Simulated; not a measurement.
# Bands, cutoff and cost in G0W0 for ZrS2 (2H monolayer)

Aim: see how the G0W0 gap of ZrS2 (2H monolayer) on PBEsol moves with empty bands and screening cutoff, and what each rung costs.

Calculated with an electronic-structure code; G0W0 on PBEsol, plane waves, PAW; PAW set soft_1.

## (1) Set-up

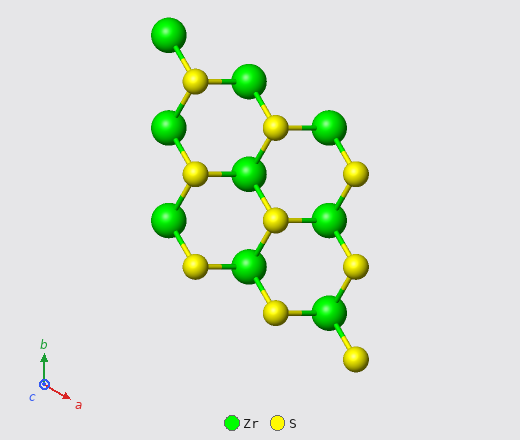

Start, viewed from above; zirconium green, sulfur yellow. 3×3×1 cells are drawn.

The cell holds 3 atoms: 1 Zr and 2 S. Its edges and angles: a = 3.525 Å, b = 3.525 Å, c = 29.500 Å, α = 90.0°, β = 90.0°, γ = 120.0°. Vacuum lies along c.

The structure was relaxed with PBEsol. The runs that relaxed it are not among those shown. The Coulomb interaction is cut off across the vacuum.

## (2) 101 empty bands, screening to 27 eV

G0W0 replaces the xc potential by the self-energy, built once from these orbitals. Only a window of levels is corrected, while the sums run over the empty bands that the input names. This step takes PAW set soft_1 files.

The input, input.yaml:

```yaml
crystal:
  lattice:
    - [3.5252198876, 0.0, 0.0]
    - [-1.7626099438, 3.0529299766, 0.0]
    - [0.0, 0.0, 29.5]
  atoms:
    - { symbol: Zr, position: [0.3333333333, 0.6666666667, 0.5] }
    - { symbol: S, position: [0.6666666667, 0.3333333333, 0.5531178447] }
    - { symbol: S, position: [0.6666666667, 0.3333333333, 0.4468821553] }
  periodic: [true, true, false]
kpoints:
  mp_grid: { grid: [6, 6, 1] }
hamiltonian:
  xc: pbesol
  pseudopotentials: { kind: paw, paw: { folder: soft_1 }, xc_functional: pbe }
scf:
  occupations: { method: fixed }
gw:
  n_empty_bands: 101
  ecut_chi: 27.0
  qp_bands: [v2, c2]
  qp_kpoints: band_edges
  screening: { model: contour_deformation }
```

The run is started by

```sh
$ dft run input.yaml --threads 4 --pin off --max-ram 17510MiB --backend cpu --events-out ev --progress --plain --runs-dir out
```

Numbers of over 12 decimals in the logs are rounded to 6 here.

What it wrote:

```text
Engine: dft, aarch64-unknown-linux-gnu
Pseudopotentials: kind: paw
Pseudopotential: Zr, paw, valence charge 12, recommended cutoff 420 eV (normal), soft_1/Zr.paw
Pseudopotential: S, paw, valence charge 6, recommended cutoff 420 eV (normal), soft_1/S.paw
Functional definition: PBEsol
  exchange = pbesol_x
  correlation = pbesol_c
Crystal: 3 atoms, lattice volume = 317.486 Å³
Basis set: ecut = 420 eV, 6153 PW (Γ)
Bands: 16, of which v1, the nominal top of the filled ones, is band 12 counted from 1 (11 counted from 0)
Symmetry: 12 space group operations
Space group: P-6m2 (ITA 187), of the structure as read, at distance tolerance 6.8e-5 Å
k-points: 7 of 36 (time reversal used)
Non-local potential: Zr, projectors of the file, l = 0: 3, l = 1: 2, l = 2: 2, l = 3: 1
Non-local potential: S, projectors of the file, l = 0: 2, l = 1: 2, l = 2: 1
PAW form: soft (Blöchl's): semilocal exchange-correlation on the pseudo side does not see the compensation charge
PAW frozen core: Zr, regenerated for the run's functional, and the local potential with it (the file was generated under x = pbe(κ = 0.804, μ = 0.219515), c = pbe(β = 0.066725))
PAW frozen core: S, regenerated for the run's functional, and the local potential with it (the file was generated under x = pbe(κ = 0.804, μ = 0.219515), c = pbe(β = 0.066725))
PAW one-centre angular grid: Zr, 590 points (default); XC on 64 Gauss nodes
PAW one-centre angular grid: S, 110 points (default); XC on 64 Gauss nodes
Initial density: superposition of atomic densities (neutral atoms: chi_scale 0, normalization atom)
Initial wavefunctions: pseudopotential atomic-orbital guess
Functional: x = pbesol(κ = 0.804, μ = 0.123457), c = pbesol(β = 0.046)
SCF iter   1: F=—  HF=-5903.358536 eV  |F-HF|=—  |Δ(HF+E_count)|=         —  Δρ=2.21e-2  dr2=2.48e0  ethr=3.10e-3  ⟨swp⟩=7.9  Hψ=806  notcnv=0  defer=7
preconditioner: auto → none  [insulator: Δε(μ)=1.579 eV  Ē_g=8.430 eV  n_scr=16 (ndim 8)  ℏωp=8.3 eV  f_vac=0.753  ε∞_Penn≈2.0]
SCF iter   2: F=—  HF=-5902.769431 eV  |F-HF|=—  |Δ(HF+E_count)|=   5.89e-1  Δρ=1.30e-2  dr2=1.06e0  ethr=3.10e-3  ⟨swp⟩=4.9  Hψ=407  notcnv=0  defer=9
SCF iter   3: F=—  HF=-5902.684989 eV  |F-HF|=—  |Δ(HF+E_count)|=   8.44e-2  Δρ=7.54e-3  dr2=5.53e-1  ethr=3.10e-3  ⟨swp⟩=5.0  Hψ=295  notcnv=0  defer=13
SCF iter   4: F=—  HF=-5902.598157 eV  |F-HF|=—  |Δ(HF+E_count)|=   8.68e-2  Δρ=3.88e-3  dr2=9.87e-2  ethr=2.31e-3  ⟨swp⟩=1.9  Hψ=185  notcnv=0  defer=11
SCF iter   5: F=—  HF=-5902.588903 eV  |F-HF|=—  |Δ(HF+E_count)|=   9.25e-3  Δρ=9.51e-4  dr2=3.88e-3  ethr=4.11e-4  ⟨swp⟩=3.7  Hψ=213  notcnv=0  defer=13
SCF iter   6: F=—  HF=-5902.588392 eV  |F-HF|=—  |Δ(HF+E_count)|=   5.10e-4  Δρ=3.58e-4  dr2=6.97e-4  ethr=1.62e-5  ⟨swp⟩=3.7  Hψ=258  notcnv=0  defer=13
SCF iter   7: F=—  HF=-5902.588280 eV  |F-HF|=—  |Δ(HF+E_count)|=   1.13e-4  Δρ=1.27e-4  dr2=1.64e-4  ethr=2.91e-6  ⟨swp⟩=2.7  Hψ=200  notcnv=0  defer=14
SCF iter   8: F=—  HF=-5902.588252 eV  |F-HF|=—  |Δ(HF+E_count)|=   2.78e-5  Δρ=3.58e-5  dr2=6.62e-6  ethr=6.83e-7  ⟨swp⟩=3.3  Hψ=207  notcnv=0  defer=13
SCF iter   9: F=—  HF=-5902.588251 eV  |F-HF|=—  |Δ(HF+E_count)|=   1.15e-6  Δρ=1.12e-5  dr2=4.34e-7  ethr=2.76e-8  ⟨swp⟩=3.9  Hψ=253  notcnv=0  defer=13
SCF iter  10: F=-5902.588251 eV  HF=-5902.588251 eV  |F-HF|=3.15e-8  |Δ(HF+E_count)|=   1.36e-7  Δρ=4.60e-6  dr2=5.03e-8  ethr=4.17e-10  ⟨swp⟩=12.6  Hψ=830  notcnv=0
SCF 1 converged in 10 iterations: F = -5902.588251 eV  dr2 = 5.03e-8
  greatest PAW one-centre occupation: 0.996 electrons in one spin orbital (limit 2), on the Zr atom at site 0 (counted from 0), in its partial waves of l = 0
NSCF: frozen V_eff on 7 k-points
G₀W₀ screening: q 1/7
[... further progress lines ...]
SCF converged after 10 iterations
Free energy (F): -5902.588251 eV
Harris-Foulkes:  -5902.588251 eV  (|F-HF|=3.15e-8)
Internal energy: -5902.588251 eV  (E = F + TS)
E sigma→0 (E₀):  -5902.588251 eV
Fermi energy:    -6.896906 eV
--- Per-component energies (eV) ---
  E_band       = -487.484780
  E_kinetic    = 527.472218
  E_local      = -29782.346383  (includes V_loc(G=0)·N_el)
  E_nonlocal   = 144.335756
  E_hartree    = 14542.687600
  E_xc         = -330.061892
  E_vxc        = -347.928683  (∫ρ·V_xc dr)
  E_paw        = -4094.058207  (= ΣΔE_a)
  E_vpaw       = -114.395846  (= ΣTr[D̂ρ^β])
  E_aug_tail   = -0.000024  (compensation charges beyond the density's cutoff)
  E_ewald      = 13089.093061
  E_core_change = 0.289620  (= ΣΔE_core)
  E_smearing   = -0.000000  (= −TS)
  E_closure    = -0.000000  (closes the sum)
  Σ components = -5902.588251   (vs F -5902.588251, Δ=0.00e0)
--- Band table (eV; the first three rows and the last of 7) ---
  k-point 0: bands = [... 8 lower, -8.4084, -7.4148, -7.4148, -7.1997, -4.4538, -2.9823, -2.9823, -2.8582]
  k-point 1: bands = [... 8 lower, -8.3221, -8.1442, -7.8373, -6.9198, -5.0505, -2.9917, -2.9555, -2.9141]
  k-point 2: bands = [... 8 lower, -9.3453, -8.4692, -7.6412, -7.1455, -5.9148, -2.9256, -2.5736, -2.2460]
  k-point 6: bands = [... 8 lower, -9.4261, -9.2160, -8.3230, -7.4526, -5.2564, -3.7120, -1.6330, -1.5293]
--- G₀W₀: contour deformation, 7 samples at zero and on the imaginary axis and 2 off it, 36 q-points, 101 empty bands' worth ---
  eigenvalues of the whole cell's RPA ε∞ on this k-mesh (on a slab, of 1 + 4πα/V) = 1.1660, 2.7684, 2.7684; static W/v taken at q = 0 is 0.554538
  gw.qp_kpoints: band_edges: 7 of 7 stored k-points solved, in 1 pass; an edge of the gap read off the rows below is read off those points alone
  `?` marks the rows in doubt; gw_qp.tsv's column doubts and the gw_qp event give each row's grounds
    ik  band        ε_KS         Σx   Σc(E_QP)       V_xc       Z   E_QP_lin       E_QP  E_QP is
     0    11     -7.4148   -18.2334     2.1811   -16.1072  0.7211    -7.3599    -7.3598  root
     0    12     -7.1997   -16.9621     2.5738   -14.1049  0.7130    -7.4871    -7.4830  root
     0    13     -4.4538    -9.6992    -4.3646   -15.2414  0.7031    -3.1644    -3.2762  root ?
     0    14     -2.9823   -11.4849    -3.7547   -16.6019  0.7386    -1.4357    -1.6201  root ?
     1    11     -7.8373   -18.1802     2.3627   -15.8398  0.7088    -7.8149    -7.8149  root
     1    12     -6.9198   -17.5071     2.4737   -14.8298  0.7201    -7.1253    -7.1235  root
     1    13     -5.0505   -10.0283    -4.1179   -15.3176  0.7173    -3.7423    -3.8791  root ?
     1    14     -2.9917   -11.0185    -4.3325   -16.6805  0.7405    -1.4462    -1.6622  root ?
     2    11     -7.6412   -18.0727     2.3669   -15.6406  0.7117    -7.7067    -7.7065  root
     2    12     -7.1455   -17.7261     2.5716   -14.9706  0.7113    -7.3311    -7.3295  root
     2    13     -5.9148    -9.4191    -3.7074   -14.2602  0.7374    -4.7031    -4.7812  root
     2    14     -2.9256   -11.0697    -4.8675   -17.3399  0.7203    -1.2894    -1.5229  root ?
     3    11     -7.4201   -18.1520     2.4358   -15.6189  0.7185    -7.5179    -7.5174  root
     3    12     -7.2443   -17.9396     2.6262   -15.1542  0.7075    -7.4047    -7.4035  root
     3    13     -5.8749    -9.4960    -3.3511   -13.8798  0.7374    -4.7795    -4.8422  root ?
     3    14     -2.6535   -11.4719    -5.3672   -18.2831  0.7139    -0.9070    -1.2095  root ?
     4    11     -7.9819   -17.8303     2.4559   -15.2770  0.7038    -8.0804    -8.0792  root
     4    12     -6.8969   -17.9107     2.5162   -15.2277  0.7188    -7.0649    -7.0637  root
     4    13     -5.7354    -9.8428    -3.8772   -14.9266  0.7331    -4.4358    -4.5287  root
     4    14     -3.1075   -10.0975    -4.4239   -15.8257  0.7356    -1.6317    -1.8032  root ?
     5    11     -8.2110   -17.4259     2.5961   -14.6538  0.7103    -8.3877    -8.3871  root
     5    12     -7.2125   -18.0643     2.6221   -15.2921  0.7090    -7.3636    -7.3626  root
     5    13     -5.7568    -9.8515    -3.7476   -14.7729  0.7352    -4.4971    -4.5830  root
     5    14     -2.9177   -10.5892    -5.2185   -17.1928  0.7291    -1.2817    -1.5325  root ?
     6    11     -8.3230   -17.7580     2.9680   -14.5646  0.6762    -8.5502    -8.5483  root
     6    12     -7.4526   -18.2655     2.7093   -15.4354  0.7000    -7.5740    -7.5733  root
     6    13     -5.2564   -10.0752    -4.1715   -15.4336  0.7233    -3.9199    -4.0695  root ?
     6    14     -3.7120    -9.9085    -5.0806   -16.3912  0.7827    -2.0758    -2.3100  root ?
```

Run time: 21 s. Hardware: 4 threads of Arm Neoverse V1, shared host; peak memory 0.96 GiB; 81 s of CPU time.

Numbers from this step:

| Property | Result |
| --- | --- |
| bands summed | 113 |
| plane waves in the screening matrix | 115 |
| q-points in the mesh | 36 |
| G0W0 gap on the mesh | 2.222 eV |
| k of the valence top | 0.1667, 0.1667, 0 |
| k of the conduction bottom | 0, -0.5, 0 |
| starting gap on the mesh | 0.9821 eV |
| Z at the valence top | 0.7188 |
| Z at the conduction bottom | 0.7374 |
| least direct G0W0 gap on the computed points | 2.535 eV |

The gap on the mesh goes from 0.98 eV to 2.22 eV, a correction of +1.24 eV, though a band edge has moved to another state. The program marks an edge row as in doubt.

## (3) 286 empty bands, screening to 54 eV

Bands and screening cutoff are moved together, since each hides the error of the other.

input.yaml, as its differences from that of step 2:

```diff
@@ -18,4 +18,4 @@
 gw:
-  n_empty_bands: 101
-  ecut_chi: 27.0
+  n_empty_bands: 286
+  ecut_chi: 54.0
   qp_bands: [v2, c2]
```

What it wrote:

```text
[...]
Crystal: 3 atoms, lattice volume = 317.486 Å³
Basis set: ecut = 420 eV, 6153 PW (Γ)
Bands: 16, of which v1, the nominal top of the filled ones, is band 12 counted from 1 (11 counted from 0)
Symmetry: 12 space group operations
[...]
k-points: 7 of 36 (time reversal used)
[...]
SCF iter   1: F=—  HF=-5903.358536 eV  |F-HF|=—  |Δ(HF+E_count)|=         —  Δρ=2.21e-2  dr2=2.48e0  ethr=3.10e-3  ⟨swp⟩=7.9  Hψ=806  notcnv=0  defer=7
[...]
SCF iter  10: F=-5902.588251 eV  HF=-5902.588251 eV  |F-HF|=3.15e-8  |Δ(HF+E_count)|=   1.36e-7  Δρ=4.60e-6  dr2=5.03e-8  ethr=4.17e-10  ⟨swp⟩=12.6  Hψ=830  notcnv=0
SCF 1 converged in 10 iterations: F = -5902.588251 eV  dr2 = 5.03e-8
[...]
NSCF: frozen V_eff on 7 k-points
G₀W₀ screening: q 1/7
[... further progress lines ...]
SCF converged after 10 iterations
Free energy (F): -5902.588251 eV
[...]
Internal energy: -5902.588251 eV  (E = F + TS)
E sigma→0 (E₀):  -5902.588251 eV
Fermi energy:    -6.896906 eV
[...]
--- Band table (eV; the first three rows and the last of 7) ---
  k-point 0: bands = [... 8 lower, -8.4084, -7.4148, -7.4148, -7.1997, -4.4538, -2.9823, -2.9823, -2.8582]
  k-point 1: bands = [... 8 lower, -8.3221, -8.1442, -7.8373, -6.9198, -5.0505, -2.9917, -2.9555, -2.9141]
  k-point 2: bands = [... 8 lower, -9.3453, -8.4692, -7.6412, -7.1455, -5.9148, -2.9256, -2.5736, -2.2460]
  k-point 6: bands = [... 8 lower, -9.4261, -9.2160, -8.3230, -7.4526, -5.2564, -3.7120, -1.6330, -1.5293]
[...]
0    11     -7.4148   -18.2334     1.8822   -16.1072  0.7102    -7.6613    -7.6587  root
     0    12     -7.1997   -16.9621     2.3561   -14.1049  0.7031    -7.7150    -7.7007  root
     0    13     -4.4538    -9.6992    -4.6714   -15.2414  0.6948    -3.5126    -3.5829  root
     0    14     -2.9823   -11.4849    -4.0634   -16.6019  0.7303    -1.8463    -1.9287  root
     1    11     -7.8373   -18.1802     2.0745   -15.8398  0.6985    -8.1070    -8.1031  root
     1    12     -6.9198   -17.5071     2.2266   -14.8298  0.7094    -7.3805    -7.3706  root
     1    13     -5.0505   -10.0283    -4.3987   -15.3176  0.7082    -4.0905    -4.1599  root
     1    14     -2.9917   -11.0185    -4.6312   -16.6805  0.7360    -1.8561    -1.9608  root ?
     2    11     -7.6412   -18.0727     2.0920   -15.6406  0.7008    -7.9873    -7.9813  root
[...]
2    14     -2.9256   -11.0697    -5.1758   -17.3399  0.7176    -1.7205    -1.8311  root ?
[...]
3    14     -2.6535   -11.4719    -5.6776   -18.2831  0.7119    -1.3685    -1.5199  root ?
[...]
5    14     -2.9177   -10.5892    -5.5398   -17.1928  0.7275    -1.7270    -1.8539  root ?
     6    11     -8.3230   -17.7580     2.7515   -14.5646  0.6689    -8.7783    -8.7649  root
     6    12     -7.4526   -18.2655     2.4569   -15.4354  0.6892    -7.8336    -7.8258  root
     6    13     -5.2564   -10.0752    -4.4427   -15.4336  0.7143    -4.2728    -4.3407  root
     6    14     -3.7120    -9.9085    -5.4000   -16.3912  0.7712    -2.5484    -2.6293  root
```

Wall time 1.7 min (4 threads); peak memory 2.4 GiB.

Numbers from this step:

| Quantity | Value |
| --- | --- |
| bands summed | 298 |
| plane waves in the screening matrix | 275 |
| q-points in the mesh | 36 |
| G0W0 gap on the mesh | 2.208 eV |
| k of the valence top | 0.1667, 0.1667, 0 |
| k of the conduction bottom | 0, -0.5, 0 |
| starting gap on the mesh | 0.9821 eV |
| Z at the valence top | 0.7078 |
| Z at the conduction bottom | 0.7290 |
| least direct G0W0 gap on the computed points | 2.489 eV |

Against the run with 6×6×1 mesh, 101 empty bands, screening to 27 eV, PAW set soft_1 files, the gap moves by −0.014 eV.

## (4) 615 empty bands, screening to 90 eV

input.yaml, as its differences from that of step 3:

```diff
@@ -17,5 +17,6 @@
   occupations: { method: fixed }
+  convergence: { dr2_threshold: 1.0e-10 }
 gw:
-  n_empty_bands: 286
-  ecut_chi: 54.0
+  n_empty_bands: 615
+  ecut_chi: 90.0
   qp_bands: [v2, c2]
```

What it wrote:

```text
[...]
Crystal: 3 atoms, lattice volume = 317.486 Å³
Basis set: ecut = 420 eV, 6153 PW (Γ)
Bands: 16, of which v1, the nominal top of the filled ones, is band 12 counted from 1 (11 counted from 0)
Symmetry: 12 space group operations
[...]
k-points: 7 of 36 (time reversal used)
[...]
3    14     -2.6535   -11.4719    -5.8658   -18.2830  0.7150    -1.5974    -1.7082  root ?
[...]
6    11     -8.3230   -17.7580     2.5832   -14.5646  0.6639    -8.9606    -8.9331  root
     6    12     -7.4526   -18.2654     2.2426   -15.4354  0.6835    -8.0625    -8.0400  root
     6    13     -5.2565   -10.0752    -4.6029   -15.4336  0.7101    -4.4608    -4.5011  root
     6    14     -3.7121    -9.9085    -5.5825   -16.3912  0.7776    -2.7551    -2.8120  root
[key lines of the parts left out:]
SCF converged after 13 iterations
Free energy (F): -5902.588251 eV
Fermi energy:    -6.896904 eV
```

Run time: 8.5 min. Hardware: 4 threads; peak memory 6.8 GiB; 33 min of CPU time.

Numbers from this step:

```yaml
bands_summed: 627
plane_waves_in_the_screening_matrix: 627
g0w0_gap_on_the_mesh: 2.285 eV
k_of_the_valence_top: 0.1667, 0.1667, 0
k_of_the_conduction_bottom: 0, -0.5, 0
starting_gap_on_the_mesh: 0.9820 eV
least_direct_g0w0_gap_on_the_computed_points: 2.559 eV
```

Against the run with 6×6×1 mesh, 286 empty bands, screening to 54 eV, PAW set soft_1 files, the gap moves by +0.08 eV.

(Part 1 of 2 ends here.)

[Paths, hosts, dates, memory and timing lines, banners, echoed tables and standing remarks are left out of the program output.]

[Logs are printed without paths, hosts, clocks, repeated set-up lines and the standing remarks that a program may print on its own settings, such as how far it seeks lower states.]

[Runs of the session that timed out or met a known fault of the program may be left out.]

[Cells called generated may have been cut or substituted from an entry of the Crystallography Open Database or the Materials Project.]

[Hosts, paths, dates, database ids (printed as entryN), source tags and the programs' standing remarks are cut or masked in the printed files.]
